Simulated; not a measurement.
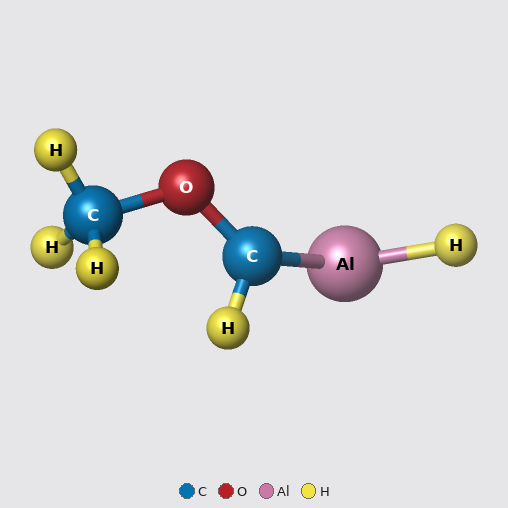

The geometry was computed by an optimisation with PBE-D4/def2-SVP. No frequency run is at hand to confirm it as a minimum. Properties computed with RKS PBE-D4/def2-SVP.

**Give the dipole moment at this level.**

2.67 D.

**Give the dispersion correction at this level.**

−14.7 kJ/mol.

Run time: the run behind this (9 atoms in its input) needed 30 s (wall time) on 2 threads of Arm Neoverse V2. The host was shared, so the time is rough. The program was a development build.
